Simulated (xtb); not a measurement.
# Run report: CH2FNSSi, molecular dynamics

CH2FNSSi, SMILES F[SiH]1N=C1S, computed with GFN1-xTB (xtb 6.7.1 later snapshot).

The geometry was optimised with GFN1-xTB.

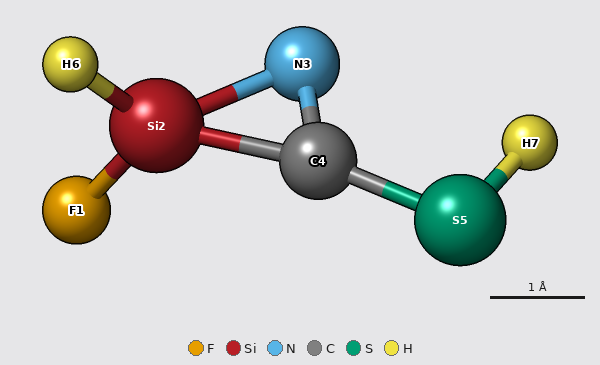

Fig. 1: The input geometry (ball-and-stick view, seen at a tilt; atoms are numbered from 1 in the order of the input).

## The input (struc.xyz)
```
7

F     -2.430649     0.324887     0.316908
Si    -0.905507     0.639262     0.598740
N      0.256921     0.738239    -0.711166
C      0.404221    -0.419765    -0.033893
S      1.513502    -1.651924    -0.443877
H     -0.854718     1.416960     1.790942
H      2.016229    -1.047659    -1.517653
```

## File detailed.inp
```
$md
   temp=200
   time=0.2
   step=1
   dump=20
   hmass=1
   shake=0
   nvt=false
$end
```

Run on 1 thread of Arm Neoverse V2, 24 GiB of memory available, shared host.

Launch command:
```bash
xtb struc.xyz --gfn1 --md -I detailed.inp | tee struc.out
```

## The program's output
```
* xtb version 6.7.1
   ID    Z sym.   atoms
    1    9 F      1
    2   14 Si     2
    3    7 N      3
    4    6 C      4
    5   16 S      5
    6    1 H      6, 7

           -------------------------------------------------
          |                Calculation Setup                |
           -------------------------------------------------

          program call               : xtb struc.xyz --gfn1 --md -I detailed.inp
          coordinate file            : struc.xyz
          omp threads                :                     1

########################################################################
[WARNING] Please study the warnings concerning your input carefully
-1- prog_main_parseArguments: The use of '--gfn1' is discouraged, please use '--gfn 1' next time
########################################################################

           -------------------------------------------------
          |                 G F N 1 - x T B                 |
           -------------------------------------------------

      * Hamiltonian:
        H0-scaling (s, p, d)           1.850000    2.250000    2.000000
        zeta-weighting                 0.000000
      * Dispersion:
        s8                             2.400000
        a1                             0.630000
        a2                             5.000000
        s9                             0.000000
      * Repulsion:
        kExp                           1.500000
        rExp                           1.000000
      * Coulomb:
        alpha                          2.000000
        third order                    atomic
        anisotropic                    false
      * Halogen bond correction:
        rad-scale                      1.300000
        damping                        0.440000

          ...................................................
          :                      SETUP                      :
          :.................................................:
          :  # basis functions                  36          :
          :  # atomic orbitals                  34          :
          :  # shells                           16          :
          :  # electrons                        28          :
          :  # halogen bonds                     0          :
          :  max. iterations                   250          :
          :  Hamiltonian                  GFN1-xTB          :
          :  restarted?                      false          :
          :  GBSA solvation                  false          :
          :  PC potential                    false          :
          :  electronic temp.          300.0000000     K    :
          :  accuracy                    1.0000000          :
          :  -> integral cutoff          0.2500000E+02      :
          :  -> integral neglect         0.1000000E-07      :
          :  -> SCF convergence          0.1000000E-05 Eh   :
          :  -> wf. convergence          0.2000000E-04 e    :
          :  Broyden damping             0.4000000          :
          :  net charge                          0          :
          :  unpaired electrons                  0          :
          ...................................................

 iter      E             dE          RMSdq      gap      omega  full diag
   1    -17.1785614 -0.171786E+02  0.741E+00    2.64       0.0  T
   2    -17.1910635 -0.125021E-01  0.445E+00    2.41       1.0  T
   3    -17.1821904  0.887312E-02  0.163E+00    2.74       1.0  T
   4    -17.1948238 -0.126335E-01  0.166E-01    2.53       1.0  T
   5    -17.1948941 -0.703006E-04  0.788E-02    2.54       1.0  T
   6    -17.1949100 -0.159312E-04  0.179E-02    2.54       2.1  T
   7    -17.1949122 -0.220519E-05  0.927E-03    2.54       4.1  T
   8    -17.1949127 -0.485999E-06  0.203E-03    2.54      18.6  T
   9    -17.1949128 -0.295468E-07  0.312E-04    2.54     121.1  T
  10    -17.1949128 -0.275264E-09  0.730E-05    2.54     518.1  T
  11    -17.1949128 -0.263825E-10  0.586E-05    2.54     645.2  T

   *** convergence criteria satisfied after 11 iterations ***

         #    Occupation            Energy/Eh            Energy/eV
      -------------------------------------------------------------
         1        2.0000           -0.8796004             -23.9351
       ...           ...                  ...                  ...
         8        2.0000           -0.5401846             -14.6992
         9        2.0000           -0.5299189             -14.4198
        10        2.0000           -0.4934851             -13.4284
        11        2.0000           -0.4858580             -13.2209
        12        2.0000           -0.4570985             -12.4383
        13        2.0000           -0.4157363             -11.3128
        14        2.0000           -0.3720875             -10.1250 (HOMO)
        15                         -0.2788810              -7.5887 (LUMO)
        16                         -0.2006520              -5.4600
        17                         -0.1957685              -5.3271
        18                         -0.1720133              -4.6807
        19                         -0.1237867              -3.3684
       ...                                ...                  ...
        34                          1.4726782              40.0736
      -------------------------------------------------------------
                  HL-Gap            0.0932065 Eh            2.5363 eV
             Fermi-level           -0.3254842 Eh           -8.8569 eV

 SCC (total)                   0 d,  0 h,  0 min,  0.005 sec
 SCC setup                      ...        0 min,  0.000 sec (  1.443%)
 Dispersion                     ...        0 min,  0.000 sec (  0.341%)
 classical contributions        ...        0 min,  0.000 sec (  0.078%)
 integral evaluation            ...        0 min,  0.001 sec ( 23.052%)
 iterations                     ...        0 min,  0.002 sec ( 39.195%)
 molecular gradient             ...        0 min,  0.002 sec ( 34.605%)
 printout                       ...        0 min,  0.000 sec (  1.118%)

         :::::::::::::::::::::::::::::::::::::::::::::::::::::
         ::                     SUMMARY                     ::
         :::::::::::::::::::::::::::::::::::::::::::::::::::::
         :: total energy             -17.089935098433 Eh    ::
         :: gradient norm              0.000104146877 Eh/a0 ::
         :: HOMO-LUMO gap              2.536279167217 eV    ::
         ::.................................................::
         :: SCC energy               -17.194912764259 Eh    ::
         :: -> electrostatic           0.032801530239 Eh    ::
         :: repulsion energy           0.107488208230 Eh    ::
         :: dispersion energy         -0.002510542404 Eh    ::
         :: halogen bond corr.         0.000000000000 Eh    ::
         :: add. restraining           0.000000000000 Eh    ::
         :: total charge              -0.000000000000 e     ::
         :::::::::::::::::::::::::::::::::::::::::::::::::::::

           -------------------------------------------------
          |                Property Printout                |
           -------------------------------------------------

    * Orbital Energies and Occupations

         #    Occupation            Energy/Eh            Energy/eV
      -------------------------------------------------------------
         1        2.0000           -0.8796004             -23.9351
         2        2.0000           -0.8493299             -23.1114
         3        2.0000           -0.7218363             -19.6422
         4        2.0000           -0.6006661             -16.3450
         5        2.0000           -0.5773187             -15.7096
         6        2.0000           -0.5604837             -15.2515
         7        2.0000           -0.5588983             -15.2084
         8        2.0000           -0.5401846             -14.6992
         9        2.0000           -0.5299189             -14.4198
        10        2.0000           -0.4934851             -13.4284
        11        2.0000           -0.4858580             -13.2209
        12        2.0000           -0.4570985             -12.4383
        13        2.0000           -0.4157363             -11.3128
        14        2.0000           -0.3720875             -10.1250 (HOMO)
        15                         -0.2788810              -7.5887 (LUMO)
        16                         -0.2006520              -5.4600
        17                         -0.1957685              -5.3271
        18                         -0.1720133              -4.6807
        19                         -0.1237867              -3.3684
        20                         -0.1033742              -2.8130
        21                         -0.0756152              -2.0576
        22                         -0.0586492              -1.5959
        23                         -0.0461407              -1.2556
        24                         -0.0435503              -1.1851
        25                         -0.0245697              -0.6686
       ...                                ...                  ...
        34                          1.4726782              40.0736
      -------------------------------------------------------------
                  HL-Gap            0.0932065 Eh            2.5363 eV
             Fermi-level           -0.3254842 Eh           -8.8569 eV

  Mulliken/CM5 charges         n(s)   n(p)   n(d)
     1     -0.21634 -0.19376   1.765  5.451  0.000
     2      0.43427  0.30974   1.114  1.545  0.907
     3     -0.39774 -0.51747   1.601  3.797  0.000
     4      0.16449  0.29245   1.111  2.725  0.000
     5     -0.13103 -0.20684   1.908  4.216  0.006
     6     -0.00479  0.09197   1.005  0.000  0.000
     7      0.15114  0.22390   0.849  0.000  0.000

Wiberg/Mayer (AO) data.
largest (>0.10) Wiberg bond orders for each atom

 ---------------------------------------------------------------------------
     #   Z sym  total        # sym  WBO       # sym  WBO       # sym  WBO
 ---------------------------------------------------------------------------
     1   9      1.349 --     2      1.282
     2  14      4.644 --     3      1.287     1      1.282     4      1.088
                             6      0.916
     3   7      3.033 --     4      1.519     2      1.287     5      0.152
     4   6      3.826 --     3      1.519     5      1.164     2      1.088
     5  16      2.333 --     4      1.164     7      0.956     3      0.152
     6   1      0.998 --     2      0.916
     7   1      0.996 --     5      0.956
 ---------------------------------------------------------------------------

Topologies differ in total number of bonds
Writing topology from bond orders to xtbtopo.mol

 dipole moment from electron density (au)
     X       Y       Z
   0.0734  -0.1721   0.6876  total (Debye):    1.811

           -------------------------------------------------
          | TOTAL ENERGY              -17.089935098433 Eh   |
          | GRADIENT NORM               0.000104146877 Eh/α |
          | HOMO-LUMO GAP               2.536279167217 eV   |
           -------------------------------------------------
           -------------------------------------------------
          |               Molecular Dynamics                |
           -------------------------------------------------
 trajectories on xtb.trj or xtb.trj.<n>

 MD time /ps        :    0.20
 dt /fs             :    1.00
 SCC accuracy       :    2.00
 temperature /K     :  200.00
 max steps          :   200
 block length (av.) :  5000
 dumpstep(trj) /fs  :   20.00    20
 dumpstep(coords)/fs: 1000.00  1000
 H atoms mass (amu) :     1
 # deg. of freedom  :    21
 SHAKE off
         time (ps)    <Epot>      Ekin   <T>   T     Etot       error
      0    0.00      0.00000   0.0247    0.    0.   -17.06523   -0.0000
 average properties
 Epot               :  -16.994712772479577
 Epot (accurate SCC):  -17.079332721133657
 Ekin               :   9.8556255894182866E-003
 Etot               :  -16.984857146890157
 T                  :   296.39650936756334
 normal exit of md()

------------------------------------------------------------------------
------------------------------------------------------------------------
 total:
 *  cpu-time:     0 d,  0 h,  0 min,  0.851 sec
 * ratio c/w:     1.000 speedup
 SCF:
 *  cpu-time:     0 d,  0 h,  0 min,  0.005 sec
 * ratio c/w:     1.000 speedup
 MD:
 *  cpu-time:     0 d,  0 h,  0 min,  0.842 sec
 * ratio c/w:     1.000 speedup
```

## Standard error
```
normal termination of xtb
```

## Trajectory as extended XYZ (Å, eV, eV/Å), 10 frames, from step=0 to step=9
```
7
Properties=species:S:1:pos:R:3 step=0 time_fs=0.0 energy=-465.04082
F    -2.4306    0.3249    0.3169
Si   -0.9055    0.6393    0.5987
N     0.2569    0.7382   -0.7112
C     0.4042   -0.4198   -0.0339
S     1.5135   -1.6519   -0.4439
H    -0.8547    1.4170    1.7909
H     2.0162   -1.0477   -1.5176
7
Properties=species:S:1:pos:R:3 step=1 time_fs=20.0 energy=-464.72934
F    -2.4093    0.3085    0.3027
Si   -0.8851    0.6450    0.6243
N     0.2040    0.7664   -0.7136
C     0.3508   -0.4206   -0.1578
S     1.5190   -1.6697   -0.4314
H    -0.9817    1.5468    1.8733
H     2.3285   -0.9102   -1.2650
7
Properties=species:S:1:pos:R:3 step=2 time_fs=40.0 energy=-464.69876
F    -2.4092    0.3024    0.3025
Si   -0.8904    0.6231    0.6261
N     0.2572    0.7636   -0.7525
C     0.3284   -0.4017   -0.1264
S     1.5006   -1.6395   -0.4226
H    -0.6110    1.2529    1.7442
H     2.2154   -1.0438   -1.2950
7
Properties=species:S:1:pos:R:3 step=3 time_fs=60.0 energy=-464.71596
F    -2.4316    0.3246    0.3365
Si   -0.8809    0.6116    0.5597
N     0.2472    0.7753   -0.7093
C     0.4012   -0.4189   -0.0503
S     1.5062   -1.6407   -0.4265
H    -1.0613    1.2788    1.9400
H     1.9097   -1.0862   -1.6664
7
Properties=species:S:1:pos:R:3 step=4 time_fs=80.0 energy=-464.76008
F    -2.4842    0.3249    0.3269
Si   -0.9673    0.6568    0.5981
N     0.2957    0.7267   -0.7063
C     0.5020   -0.3803    0.0006
S     1.5448   -1.6757   -0.4699
H    -0.7178    1.4988    1.7228
H     1.8657   -1.2419   -1.6079
7
Properties=species:S:1:pos:R:3 step=5 time_fs=100.0 energy=-464.80299
F    -2.4664    0.3372    0.3237
Si   -0.9049    0.6398    0.5766
N     0.2354    0.7208   -0.6898
C     0.4375   -0.4180    0.0611
S     1.5378   -1.6657   -0.4738
H    -1.0491    1.6389    1.5476
H     1.9522   -0.9220   -1.6002
7
Properties=species:S:1:pos:R:3 step=6 time_fs=120.0 energy=-464.73417
F    -2.4013    0.3232    0.3065
Si   -0.9121    0.6432    0.6010
N     0.2758    0.6516   -0.7378
C     0.3503   -0.4616   -0.0225
S     1.5069   -1.6041   -0.4496
H    -0.7378    1.4264    1.9419
H     2.0784   -1.0178   -1.4520
7
Properties=species:S:1:pos:R:3 step=7 time_fs=140.0 energy=-464.69737
F    -2.4146    0.3071    0.2971
Si   -0.8724    0.6681    0.6152
N     0.1901    0.7460   -0.7256
C     0.3208   -0.4791   -0.1307
S     1.5322   -1.6455   -0.4177
H    -0.7506    1.1263    1.8457
H     1.9695   -0.8980   -1.4719
7
Properties=species:S:1:pos:R:3 step=8 time_fs=160.0 energy=-464.77994
F    -2.4067    0.3299    0.3274
Si   -0.9124    0.6146    0.6216
N     0.2191    0.7708   -0.7643
C     0.3759   -0.3964   -0.1333
S     1.5260   -1.6555   -0.4243
H    -0.9824    1.5279    1.8544
H     2.3071   -1.2483   -1.4477
7
Properties=species:S:1:pos:R:3 step=9 time_fs=180.0 energy=-464.80160
F    -2.4868    0.3268    0.3383
Si   -0.8907    0.5740    0.5890
N     0.2431    0.7843   -0.7660
C     0.4888   -0.3315   -0.0433
S     1.5002   -1.6579   -0.4266
H    -0.6075    1.5953    1.5868
H     1.9803   -1.0117   -1.4584
```

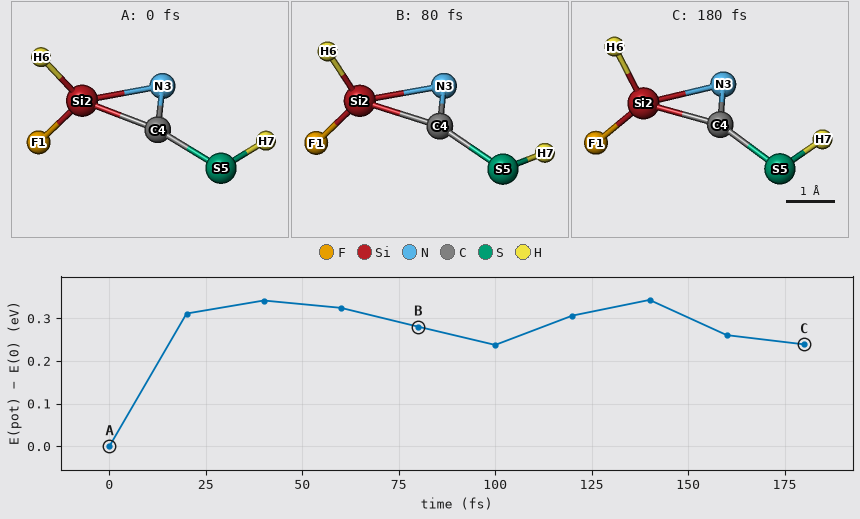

Fig. 2: Frames of the molecular dynamics (ball-and-stick, seen at a tilt) above the curves, on which the letters mark them. The trajectory kept here has 10 frames over 180 fs. The potential energy ends 0.239 eV above its first value. After an unweighted best fit of the last frame on the first, the root-mean-square displacement is 0.12 Å, and H6 has moved furthest (0.20 Å).

## Summary

- outcome: finished
- trajectory: 10 frames kept, 180 fs
- electrons treated: 28
- potential energy (first step): −17.089935 hartree
- dispersion energy (first step): −0.002511 hartree
- basis functions (first step): 36
- wall time: 0.86 s
- peak memory: 0.073 GiB

## Notes

Settings chosen away from the usual ones: method = gfn1-xtb; task = md; geo = {"prev": "A"}; x = {"md_temperature": 200, "md_time": 0.2, "time_step": 1, "md_dump": 20, "hydrogen_mass": 1, "shake": 0, "nvt": "false"}. So short a trajectory is not equilibrated.
